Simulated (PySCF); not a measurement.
## Electronic structure of HAt (charge −1, doublet) in real space

```
atom   x (Å)   y (Å)    z (Å)
   H  0.0000  0.0000  -2.3268
  At  0.0000  0.0000   0.0112
```

Core potentials replace the inner electrons of At.

Method: PySCF, PBE0/aug-cc-pVDZ(-PP), non-relativistic Hamiltonian with scalar-relativistic core potentials where named, at a bond length of 2.338 Å.

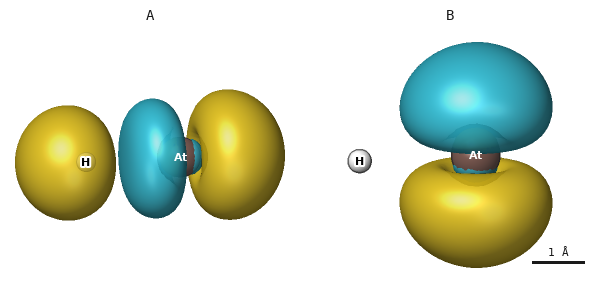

Figure 1. Two frontier α-spin orbitals, each drawn at the value that holds 80 % of its norm (yellow and cyan are the two phases), in no order; of a degenerate pair one member is drawn.

**Name the orbitals and rank them from lowest to highest energy.**

Orbital B: π, occupied in this spin, −1.61 eV; almost wholly on At.
Orbital A: σ, occupied in this spin, 0.04 eV; shared between the atoms (H 40 %, At 60 %).

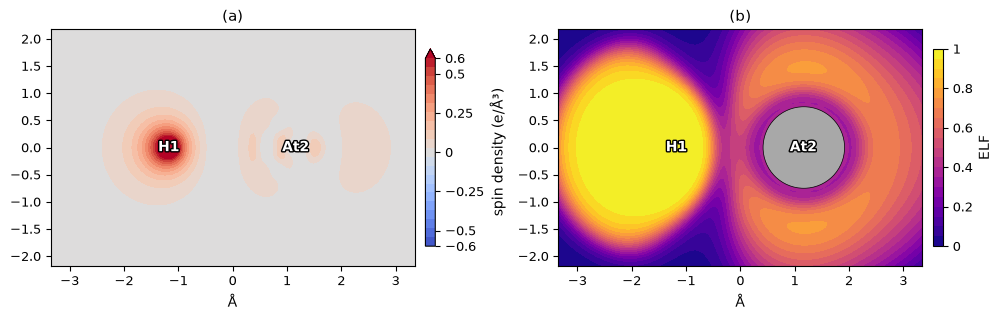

Figure 2. (a) spin density (α minus β); (b) electron localisation function on a plane that holds the molecular axis. Grey discs cover the atomic cores in the ELF map.

**Describe what can be read from this map.**

The section cuts through H and At sites.
At–H (2.34 Å): the ELF climbs to about 1 towards the hydrogen, as it does in any bond to H.
The unpaired spin (1 electron) lies mostly on H1 (about 0.6) and At2 (about 0.4), in electrons by Hirshfeld's partition.

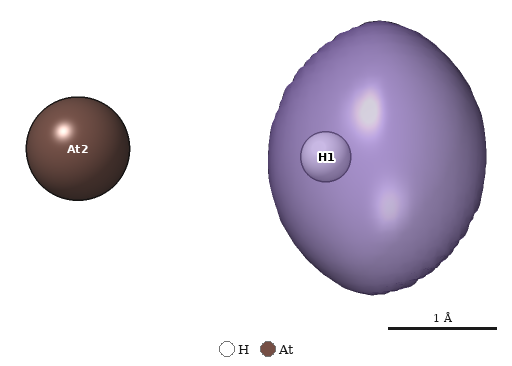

Figure 3. Isosurface of the ELF at 0.9 (purple), seen from one side. Only the valence region is drawn (cores and ρ < 0.01 e/Å³ removed).

**Identify the bonds, lone pairs and shells in this picture.**

The surface consists of one region around a hydrogen nucleus.
